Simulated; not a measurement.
## Atomic calculation, with input and output: Db³⁺

- system: Db³⁺, configuration [Rn] 5f14 6d2.
- method: scalar-relativistic Kohn-Sham, PBE, spin-polarised, spherical densities, finite nucleus (a radial solver)

**Outcome**

```
                       quantity                                                                 value
                        outcome                                                             converged
                   total energy                                                   −39446.4757 hartree
                 kinetic energy                                                    49648.0720 hartree
        electron–nucleus energy                                                  −102741.1345 hartree
                 Hartree energy                                                    14249.1902 hartree
    exchange–correlation energy                                                   −602.603436 hartree
radius at density 0.001 e/bohr³                                                             3.55 bohr
                 SCF iterations                                                                    15
                       hardware  1 thread of Arm Neoverse V2, 23 GiB of memory available, shared host
```

**What is odd here**

A numerical setting was moved from its usual value: mesh end rmax = 5. The program ran to the end. Its total energy differs from that of the same run with the usual input (−39446.48580 hartree) by +0.010 hartree, so this setting spoils the energy.

**The input**
```
Z 105
configuration [Rn] 5f14 6d2
relativity scalar-relativistic
functional pbe,pbe
spin polarised
nucleus finite rms 5.9599 fm
c 137.035999084
mesh_end 5
max_iterations 50
```

Energies in input and log are in hartree, lengths in bohr (the nuclear radius in fm).

Launched within a batch (the task file carries these settings):
```bash
python <driver script> task.json out
```

**Log**
```
1s      1   1.0000       -5940.73714603
2s      1   1.0000       -1173.26319840
2p      1   3.0000        -919.82766107
3s      1   1.0000        -309.10979777
3p      1   3.0000        -240.74274394
3d      1   5.0000        -193.31520372
4s      1   1.0000         -85.47244247
4p      1   3.0000         -63.27656822
4d      1   5.0000         -45.19917766
4f      1   7.0000         -27.52243088
5s      1   1.0000         -21.22801445
5p      1   3.0000         -13.99967752
5d      1   5.0000          -7.64957906
5f      1   7.0000          -1.85423544
6s      1   1.0000          -4.07403818
6p      1   3.0000          -2.35061349
6d      1   2.0000          -1.01721921
1s      2   1.0000       -5940.73729380
2s      2   1.0000       -1173.26149559
2p      2   3.0000        -919.82614750
3s      2   1.0000        -309.10948398
3p      2   3.0000        -240.74242123
3d      2   5.0000        -193.31425282
4s      2   1.0000         -85.47125048
4p      2   3.0000         -63.27549690
4d      2   5.0000         -45.19786697
4f      2   7.0000         -27.52125014
5s      2   1.0000         -21.22504924
5p      2   3.0000         -13.99733613
5d      2   5.0000          -7.64739454
5f      2   7.0000          -1.84442790
6s      2   1.0000          -4.05503861
6p      2   3.0000          -2.31103331
6d      2   0.0000          -0.95933509
Etot -39446.475678378825
Ekin 49648.0719842863
Encl -102741.13446114302
Eh 14249.19023497333
Exc -602.6034364954317
err 1.6273768878225054e-08
it 15
```

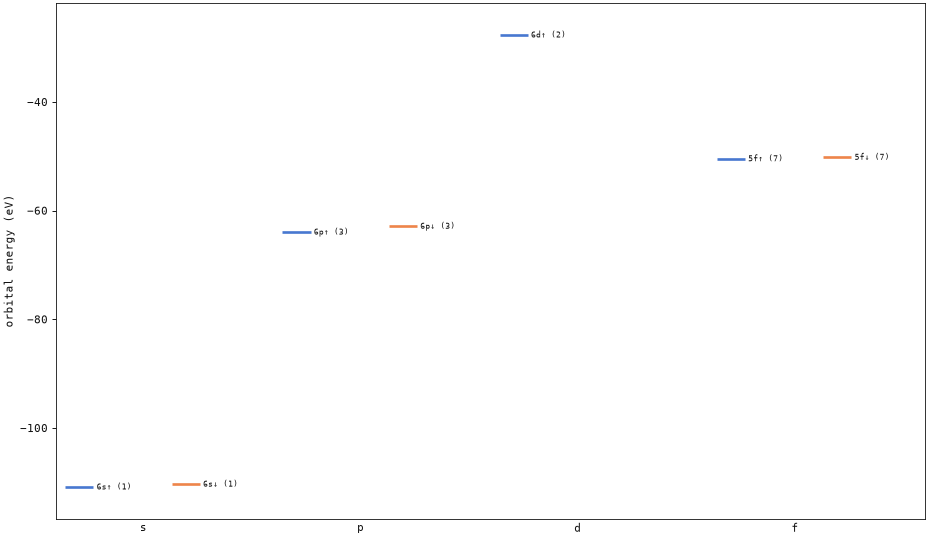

The outer levels are drawn by angular momentum (occupations in brackets, up spins at the left of each column and down spins at the right). They are the filled levels of this odd run. The highest occupied level is 6d up at −27.7 eV. From the top down the occupied levels run 6d up (−27.7 eV), 5f down (−50.2 eV), 5f up (−50.5 eV), 6p down (−62.9 eV), 6p up (−64.0 eV), 6s down (−110.3 eV), 6s up (−110.9 eV).

Timing: of two timed runs behind this, the shorter took 0.32 s of wall time and the longer 0.35 s, on one thread of Arm Neoverse V2. The machines were shared with other jobs.
